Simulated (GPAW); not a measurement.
BP (honeycomb monolayer), treated twice.

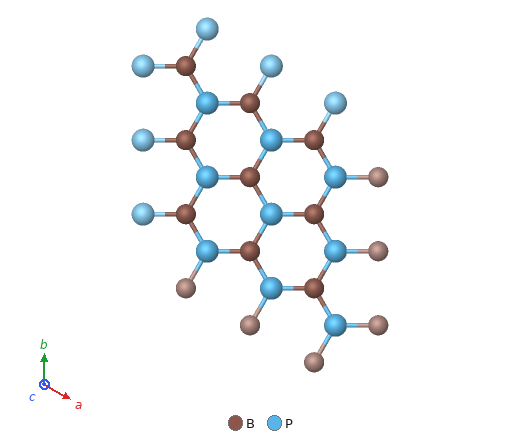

The structure (boron brown, phosphorus blue). 3×3×1 cells are drawn. Some periodic images of atoms are drawn too.

The cell holds 2 atoms: 1 B and 1 P. Its edges and angles: a = 3.216 Å, b = 3.216 Å, c = 11.400 Å, α = 90.0°, β = 90.0°, γ = 120.0°. Vacuum lies along c.

```xyz
2
Lattice="3.2162 0.0000 0.0000 -1.6081 2.7853 0.0000 0.0000 0.0000 11.4000" Properties=species:S:1:pos:R:3
B     0.0000    1.8569    5.7000
P     1.6081    0.9284    5.7000
```

The structure was relaxed with PBE. The runs that relaxed it are not among those shown.

The first (GPAW, one-shot HSE06 on PBE, PAW, 12×12×1 mesh, static) moved the gap on the mesh from 0.90 eV to 1.36 eV.

What gap does the second give (GPAW, G0W0 on PBE, PAW, 12×12×1 mesh, 107 bands, screening to 60 eV, full frequency, Hilbert transform)?

1.73 eV, that is +0.37 eV from the first. The hybrid holds a fixed share of exchange, while G0W0 computes the screening of this system.

These stock PAW sets were not made for GW.

In the G0W0 run levels were corrected at 2 k points alone, so a gap called «on the mesh» is the least over those, and an edge elsewhere would be missed.

Measured cost of this study's runs, whether or not they are used above (GPAW, BP, 2 atoms, k-mesh 12×12×1, cutoff 600 eV), all on 8 MPI ranks of AMD EPYC 7R43 (Zen 3), shared host:

| run | level | bands | screening cutoff | frequencies | wall time |
| --- | --- | --- | --- | --- | --- |
| SCF | PBE | – | – | – | 8.7 s |
| states at fixed density | PBE | 241 | – | – | 82 s |
| G0W0 | PBE | 107 | 60 eV | full frequency | 2.4 min |
| hybrid levels | HSE06 on PBE | – | – | – | 5.3 s |

Each time is that of one step. Some steps read the files of earlier runs, which need not all be listed here.

[Paths, hosts, dates, memory and timing lines, banners, echoed tables and standing remarks are left out of the program output.]

[Logs are printed without paths, hosts, clocks, repeated set-up lines and the standing remarks that a program may print on its own settings, such as how far it seeks lower states.]

[Runs of the session that timed out or met a known fault of the program may be left out.]

[Hosts, paths, dates, database ids (printed as entryN), source tags and the programs' standing remarks are cut or masked in the printed files.]
